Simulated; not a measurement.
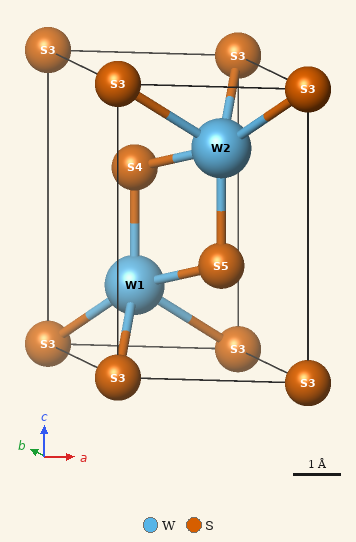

**Figure 1.** The input geometry (ball-and-stick view of the cell of the calculation, seen slightly off an axis; atoms are numbered from 1 in the order of the input).

**Run report: W$_{2}$S$_{3}$, single-point calculation**

- system: W$_{2}$S$_{3}$ (5 atoms in the cell)
- method: DFT PBE, scalar-relativistic, plane waves, PAW, no spin polarisation

The structure was built on a prototype by a generator; it need not be a known phase. It belongs to a series of runs on one base structure; here: A-type sesquioxide type (P-3m1, No. 164). Figures and captions count atoms from 1; the log counts them from 0 in places.

**Input**
```yaml
crystal:
  lattice:
    - [4.1027200571, 0.0, 0.0]
    - [-2.0513600286, 3.5530597941, 0.0]
    - [0.0, 0.0, 6.3831659772]
  atoms:
    - { symbol: W, position: [0.3333333333, 0.6666666667, 0.245] }
    - { symbol: W, position: [0.6666666667, 0.3333333333, 0.755] }
    - { symbol: S, position: [0.0, 0.0, 0.0] }
    - { symbol: S, position: [0.3333333333, 0.6666666667, 0.645] }
    - { symbol: S, position: [0.6666666667, 0.3333333333, 0.355] }
basis:
  ecutwfc: 420
kpoints:
  mp_grid: { grid: [6, 6, 4] }
hamiltonian:
  xc: pbe
scf:
  occupations: { method: gaussian, width: 0.1 }
  lower_state_search: "off"
output:
  forces: true
  stress: true
  eigenvalues: true
```

Machine: 1 thread of Arm Neoverse N1, 54 GiB of memory available, shared host.

Run as:
```bash
dft run input.yaml --threads 1 --pin off --max-ram 2560MiB --backend cpu --events-out ev --progress --plain --runs-dir out
```

**Log**
```
Engine: dft, aarch64-unknown-linux-gnu
Pseudopotentials: kind: paw
Pseudopotential: W, paw, valence charge 14, recommended cutoff 420 eV (normal), W.paw
Pseudopotential: S, paw, valence charge 6, recommended cutoff 420 eV (normal), S.paw
Functional definition: PBE
  parameter kappa = 0.804
  parameter beta = 0.06672455060314922
  exchange = pbe_x(kappa = kappa, mu = beta*pi^2/3)
  correlation = pbe_c(beta = beta)
Crystal: 5 atoms, lattice volume = 93.049 Å³
Basis set: ecut = 420 eV, 1797 PW (Γ), exchange–correlation on 60×60×90 points (8 copies of the dense FFT grid, shifted against one another)
Bands: 28, of which v1, the nominal top of the filled ones, is band 23 counted from 1 (22 counted from 0)
Symmetry: 12 space group operations
Space group: P-3m1 (ITA 164), of the structure as read, at distance tolerance 4.5e-5 Å
k-points: 24 of 144
Non-local potential: W, projectors of the file, l = 0: 3, l = 1: 2, l = 2: 2, l = 3: 1
Non-local potential: S, projectors of the file, l = 0: 2, l = 1: 2, l = 2: 2
PAW form: soft (Blöchl's): semilocal exchange-correlation on the pseudo side does not see the compensation charge
PAW one-centre angular grid: W, 590 points (default); XC on 64 Gauss nodes
PAW one-centre angular grid: S, 110 points (default); XC on 64 Gauss nodes
Initial density: superposition of atomic densities (neutral atoms: chi_scale 0, normalization atom), corrected by the library's trained network
Initial wavefunctions: pseudopotential atomic-orbital guess
Functional: x = pbe(κ = 0.804, μ = 0.2195149727645171), c = pbe(β = 0.06672455060314922)
SCF iter   1: F=—  HF=-23474.005955 eV  |F-HF|=—  |Δ(HF+E_count)|=         —  Δρ=5.99e-3  dr2=3.37e-2  ethr=1.77e-3  ⟨swp⟩=5.2  Hψ=2976  notcnv=0
preconditioner: auto → Kerker (q_TF=auto, 2.426 Å⁻¹)  [metal: Δε(μ)=0.022 eV  Ē_g=6.860 eV  σ=0.100 eV  W_gap=0.13  n_scr=22 (ndim 8)  ℏωp=21.1 eV  f_vac=0.008  D(μ)=5.75/eV (n_scr^D=54)]
SCF iter   2: F=—  HF=-23474.003215 eV  |F-HF|=—  |Δ(HF+E_count)|=   2.74e-3  Δρ=3.06e-3  dr2=8.62e-3  ethr=7.32e-5  ⟨swp⟩=1.0  Hψ=864  notcnv=0
SCF iter   3: F=—  HF=-23474.003990 eV  |F-HF|=—  |Δ(HF+E_count)|=   7.75e-4  Δρ=5.16e-4  dr2=2.54e-4  ethr=1.87e-5  ⟨swp⟩=2.0  Hψ=898  notcnv=0
SCF iter   4: F=—  HF=-23474.004146 eV  |F-HF|=—  |Δ(HF+E_count)|=   1.56e-4  Δρ=1.18e-4  dr2=3.09e-5  ethr=5.52e-7  ⟨swp⟩=2.0  Hψ=974  notcnv=0
SCF iter   5: F=—  HF=-23474.004230 eV  |F-HF|=—  |Δ(HF+E_count)|=   8.44e-5  Δρ=4.22e-5  dr2=5.00e-6  ethr=6.72e-8  ⟨swp⟩=2.0  Hψ=936  notcnv=0
SCF iter   6: F=—  HF=-23474.004231 eV  |F-HF|=—  |Δ(HF+E_count)|=   1.03e-6  Δρ=1.48e-5  dr2=5.95e-7  ethr=1.09e-8  ⟨swp⟩=2.0  Hψ=948  notcnv=0
SCF iter   7: F=-23474.004231 eV  HF=-23474.004231 eV  |F-HF|=1.42e-8  |Δ(HF+E_count)|=   7.37e-8  Δρ=4.78e-6  dr2=3.73e-8  ethr=2.17e-10  ⟨swp⟩=6.0  Hψ=2834  notcnv=0
SCF 1 converged in 7 iterations: F = -23474.004231 eV  dr2 = 3.73e-8
  greatest PAW one-centre occupation: 1.000 electrons in one spin orbital (limit 2), on the W atom at site 1 (counted from 0), in its partial waves of l = 0
SCF converged after 7 iterations
Free energy (F): -23474.004231 eV
Harris-Foulkes:  -23474.004231 eV  (|F-HF|=1.42e-8)
Internal energy: -23473.974842 eV  (E = F + TS)
E sigma→0 (E₀):  -23473.989537 eV
Entropy (-TS):   -0.029389 eV (-5.878 meV/atom)
Fermi energy:    12.348595 eV
--- Per-component energies (eV) ---
  E_band       = -367.048392
  E_kinetic    = 1212.332185
  E_local      = -2303.290289  (includes V_loc(G=0)·N_el)
  E_nonlocal   = 89.538988
  E_hartree    = 816.304003
  E_xc         = -819.143556
  E_vxc        = -732.293285  (∫ρ·V_xc dr)
  E_paw        = -18926.538001  (= ΣΔE_a)
  E_vpaw       = -265.945519  (= ΣTr[D̂ρ^β])
  E_aug_tail   = -0.000112  (compensation charges beyond the density's cutoff)
  E_ewald      = -3543.178060
  E_smearing   = -0.029389  (= −TS)
  E_closure    = -0.000000  (closes the sum)
  Σ components = -23474.004231   (vs F -23474.004231, Δ=0.00e0)
--- Forces (eV/Å), atoms counted from 1 ---
  atom   1  W      0.00000000     0.00000000     0.18679568
  atom   2  W     -0.00000000    -0.00000000    -0.18679568
  atom   3  S      0.00000000    -0.00000000     0.00000000
  atom   4  S      0.00000000    -0.00000000    -0.46647086
  atom   5  S     -0.00000000     0.00000000     0.46647086
  max |Σ_I F_I| component: 1.16e-18 eV/Å
--- Stress (GPa, compression-positive) ---
      -13.982900      -0.000000      -0.000000
       -0.000000     -13.982900      -0.000000
       -0.000000      -0.000000     -12.778581
  P = ⅓ Tr σ = -13.5815 GPa (-135.815 kbar)
--- Band table (eV; the first three rows and the last of 24) ---
  k-point 0: bands = ["-62.2034", "-62.2026", "-26.4991", "-26.4633", "-26.4014", "-26.4014", "-26.3952", "-26.3952", "-3.2027", "-1.2191", "-0.7973", "6.5953", "6.5953", "6.7254", "6.9079", "6.9079", "7.2966", "9.8256", "9.8256", "10.6741", "10.9430", "10.9430", "11.8690", "12.6206", "12.6206", "13.2441", "14.5085", "14.5085"]
  k-point 1: bands = ["-62.2033", "-62.2027", "-26.4940", "-26.4685", "-26.4005", "-26.4005", "-26.3961", "-26.3961", "-3.0599", "-1.7458", "-0.3676", "6.0675", "6.3378", "6.3378", "7.2672", "7.2672", "8.0556", "9.6631", "9.6631", "10.0323", "11.2330", "11.2330", "12.1202", "12.1202", "12.3854", "13.7135", "15.0778", "15.0778"]
  k-point 2: bands = ["-62.2030", "-62.2030", "-26.4829", "-26.4796", "-26.3985", "-26.3985", "-26.3981", "-26.3981", "-2.8267", "-2.1726", "-0.1250", "5.7019", "6.2050", "6.2050", "7.5120", "7.5120", "8.7015", "9.4032", "9.5482", "9.5482", "11.4398", "11.4398", "11.7865", "11.7865", "12.6253", "14.7245", "15.4175", "15.4175"]
  k-point 23: bands = ["-62.2026", "-62.2026", "-26.4803", "-26.4803", "-26.4143", "-26.4143", "-26.4121", "-26.4110", "-1.5712", "-1.5712", "-0.9314", "5.2596", "5.2596", "5.8884", "7.9533", "8.1871", "8.1871", "8.7985", "8.7985", "8.9175", "11.4723", "11.9105", "12.5029", "12.5029", "13.3152", "13.5594", "13.5594", "14.7082"]
```

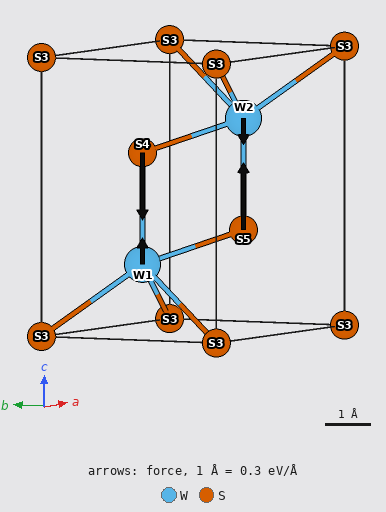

**Figure 2.** Forces on the atoms as black arrows (ball-and-stick view of the cell of the calculation, seen at an oblique angle; atoms are numbered from 1 in the order of the input). The largest act on S4, S5 (0.47 eV/Å); W1, W2 (0.19 eV/Å). The geometry is not a stationary point of this energy.

**Summary**

| quantity | value |
| --- | --- |
| outcome | converged |
| space group (tolerance 0.01 Å) | P-3m1 (164) |
| electrons treated | 46 |
| free energy | −23474.0042 eV |
| Fermi energy | 12.349 eV |
| gap on the k-point mesh | none (metallic) |
| pressure | −13.58 GPa |
| largest force (length of the vector) | 0.466 eV/Å |
| wall time | 6.4 s |
| peak memory | 0.35 GiB |

**Remarks**

Spin–orbit coupling is left out, which matters for W. The cell is under a tension of 13.6 GPa at this level, so it is not at its equilibrium volume.
